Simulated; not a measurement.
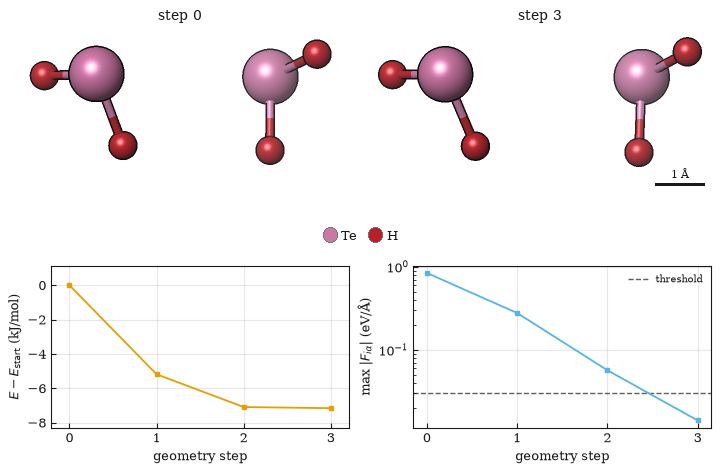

First and last geometry of a relaxation of H4Te2 (coarse preliminary run), with the history of the run. The picture is a ball-and-stick view, seen at a tilt.

These are results of RKS PBE-D4/def2-SVP, not measurements.

The input:
```yaml
crystal:
  periodic: [false, false, false]
  atoms:
    - {symbol: Te, position_ang: [-0.800300, -0.184400, -2.013000]}
    - {symbol: H, position_ang: [0.048300, 1.107600, -2.568900]}
    - {symbol: H, position_ang: [0.646100, -0.936900, -1.792600]}
    - {symbol: Te, position_ang: [0.188500, 0.778500, 2.121400]}
    - {symbol: H, position_ang: [0.871700, -0.566600, 1.474000]}
    - {symbol: H, position_ang: [-0.954300, -0.198200, 2.779100]}
basis:
  gaussian: {orbitals: def2-SVP}
hamiltonian: {xc: pbe, dispersion: d4}
relax: {f_tol: 0.03, max_steps: 250}
```

Launched with:
```bash
dft run in.yaml --threads 4 --pin off --events-out ev --progress --plain --max-ram 9574MiB
```

### Read the history and describe the run.

It converged. The energy falls by 7.15 kJ/mol in 3 geometry steps. The largest force component goes from 0.84 to 0.014 eV/Å. The largest moves after the best rigid fit, 0.25 Å, are those of Te1, Te4 and H6. By element the largest moves are Te 0.25 Å, H 0.25 Å. Some distances before and after: Te1–H2 1.643 → 1.680 Å, Te1–H3 1.645 → 1.681 Å. Bond angles that change, for instance: H2–Te1–H3 87.2° → 89.6°.

Limits of the set-up: the start holds two separate molecules, 3.3 Å apart at their closest, whose relative position is a soft coordinate.

Time and hardware: the run behind this (6 atoms in its input) took 2 s on 4 threads of Arm Neoverse V2. The host was shared with other jobs. The program was a development build.
